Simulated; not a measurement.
# Sb_Al in AlN: formation energy and charge states

Sb on an Al site (Sb_Al) in AlN (F4̄3m), in a supercell of 54 atoms. The total energies were computed with r²SCAN. Formation energies are given with chemical potentials of the pure elements. For Al that is the Al-rich limit. Other conditions shift all charge states alike, by an amount that depends on the compounds of Sb too. The solid line is the lowest formation energy, dotted lines continue each charge state, and the slope is the charge.

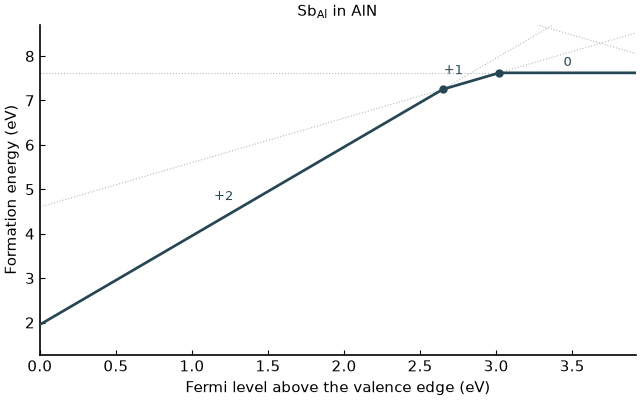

From the valence edge to the conduction edge the lowest charge state goes +2 → +1 → 0. The transition levels are ε(+2/+1) = 2.65 eV and ε(+1/0) = 3.02 eV above the valence edge.

```
charge state  formation energy at the valence edge (eV)  at the conduction edge (eV)
          +2                                       1.95                         9.79
          +1                                       4.60                         8.52
           0                                       7.62                         7.62
          −1                                      11.97                         8.06
```

Charge states from +2 to −1 were run. The corrections for finite cell size reach 1.98 eV. The gap is 3.92 eV in r²SCAN, as a rule still less than the measured one. Sb is taken from the pure element. If one of its compounds is more stable under these conditions, the defect costs more, by the same amount in every charge state. Whether AlN takes this structure at room conditions isn't tested here.

Measured cost of this study's runs, whether or not they are used above, all on 4 threads of Arm Neoverse V1, shared host:

| run | level | formula | atoms | charge | k-mesh | cutoff | runs | wall time |
| --- | --- | --- | --- | --- | --- | --- | --- | --- |
| relaxation of atoms | r2SCAN, spin-polarised | Al26SbN27 | 54 | -1 | 1×1×1 | 500 eV | 1 | 7 min |
| relaxation of atoms | r2SCAN | Al26SbN27 | 54 | 0 | 1×1×1 | 500 eV | 1 | 70 s |
| relaxation of atoms | r2SCAN, spin-polarised | Al26SbN27 | 54 | +1 | 1×1×1 | 500 eV | 1 | 2.1 min |
| relaxation of atoms | r2SCAN | Al26SbN27 | 54 | +2 | 1×1×1 | 500 eV | 1 | 47 s |
| relaxation of atoms and bands | r2SCAN | AlN | 2 | 0 | 3×3×3 | 500 eV | 1 | 2.1 s |
| SCF and fields at the nuclei, from a saved state | r2SCAN, spin-polarised | Al26SbN27 | 54 | -1 | 2×2×2 | 500 eV | 1 | 1.9 min |
| SCF, from a saved state | r2SCAN | Al26SbN27 | 54 | 0 | 2×2×2 | 500 eV | 4 | 37 to 48 s each |
| SCF and fields at the nuclei, from a saved state | r2SCAN, spin-polarised | Al26SbN27 | 54 | +1 | 2×2×2 | 500 eV | 1 | 1.9 min |
| SCF, from a saved state | r2SCAN | Al26SbN27 | 54 | +2 | 2×2×2 | 500 eV | 1 | 47 s |
| SCF and bands | r2SCAN | AlN | 2 | 0 | 6×6×6 | 500 eV | 1 | 1.7 s |
| place-levels (post-processing) | r2SCAN | Al26SbN27 | 54 | 0 | – | – | 1 | 0.45 s |

Each time is that of one step. Some steps read the files of earlier runs, which need not all be listed here.
